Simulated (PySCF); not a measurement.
Frequency calculation, with input and output: ThH$_{2}$

System: ThH$_{2}$.
Method: UKS-based B3LYP, Th Stuttgart RSC 1997 with ECP60, H def2-TZVP; non-relativistic Hamiltonian with a scalar-relativistic core potential; density fitting (PySCF 2.14.0).

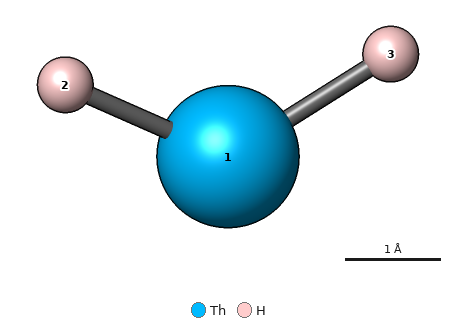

The input geometry (ball-and-stick view, seen at a tilt; atoms are numbered from 1 in the order of the input). Sticks mark near contacts.

**Summary**

- outcome: converged
- total energy: −408.791667 hartree
- ⟨S²⟩: 0.560
- HOMO: −4.46 eV
- LUMO: −2.18 eV
- zero-point energy: 0.008073 hartree
- dipole moment: 1.60 D
- wavenumbers, lowest and highest: 536 and 1514 cm⁻¹
- hardware: 2 threads of Arm Neoverse V2, 112 GiB of memory available, shared host
- wall time: 56 s (CPU time 1.7 min)
- peak memory: 1.5 GiB

**Notes**

Checks after the run noted: the SCF density has lower symmetry than the nuclear frame; spin contamination. ⟨S²⟩ is 0.56 against 0.00 for a pure state: the solution is spin-contaminated.

**Input**
```python
from pyscf import gto, scf, dft
mol = gto.M(atom='''
Th    -0.008883    -0.000000     0.000000
H      0.957754     0.000000     1.787390
H      0.957754     0.000000    -1.787390''',
    basis={'Th': 'Stuttgart RSC 1997', 'H': 'def2-TZVP'},
    ecp={'Th': 'Stuttgart RSC 1997'},
    charge=0, spin=0)
mf = dft.UKS(mol, xc='B3LYP')
mf.grids.atom_grid = (75, 302)
mf.grids.prune = None
aux = {'Th': 'AutoAux', 'H': 'def2-universal-JKFIT'}  # AutoAux: made from the orbital basis by basis_set_exchange (get_aux=1)
mf = mf.density_fit(auxbasis=aux)
mf.conv_tol = 1e-09
mf.diis_space = 10
mf.max_cycle = 60
mf.verbose = 4
mf.kernel()
```

The script is an equivalent of the set-up of the self-consistent field. The run itself was carried out by a driver, which started from the orbitals of the step before it where there was one and computed the further properties.

Launch command:
```bash
OMP_NUM_THREADS=2 python axn.py task.json out
```

**The program's output**
```
init E= -408.791666540543
  alpha nocc = 16  HOMO = -0.163748724825858  LUMO = -0.0801529842599164
  beta  nocc = 16  HOMO = -0.163748598404448  LUMO = -0.0801529842599164
  HOMO = -0.163748598404  LUMO = -0.0801529842599  gap/eV = 2.27475
cycle= 1 E= -408.791666540549  delta_E= -5.85e-12  |g|= 3.99e-06  |ddm|= 1.36e-05
  alpha nocc = 16  HOMO = -0.163748408454492  LUMO = -0.0801523303790937
  beta  nocc = 16  HOMO = -0.163748282414099  LUMO = -0.0801523303790937
  HOMO = -0.163748282414  LUMO = -0.0801523303791  gap/eV = 2.27476
Extra cycle  E= -408.791666540548  delta_E= 6.82e-13  |g|= 6.12e-06  |ddm|= 1.47e-05
converged SCF energy = -408.791666540548  <S^2> = 0.56041936  2S+1 = 1.8004659
```

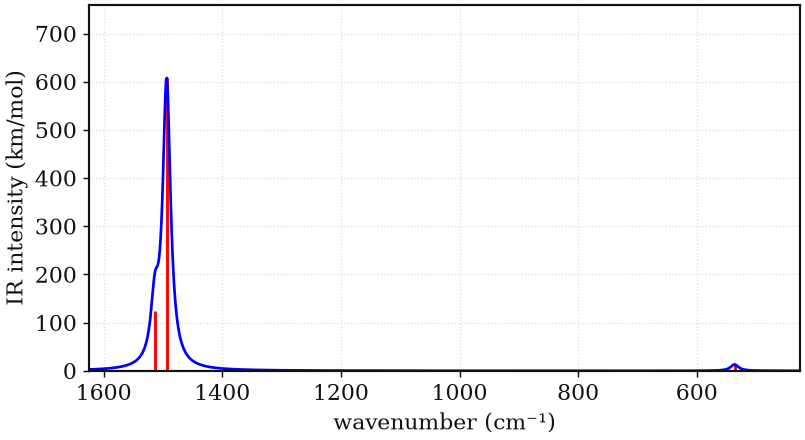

Harmonic infrared spectrum, unscaled: sticks (degenerate modes added up, dark ones marked on the axis) with a Lorentzian envelope of 16 cm⁻¹ full width, scaled to the tallest stick. 3 modes from 536 to 1514 cm⁻¹, none imaginary. The strongest line is at 1494 cm⁻¹ (608 km/mol). All modes, in cm⁻¹ (km/mol): 536 (13.6), 1494 (608), 1514 (124).
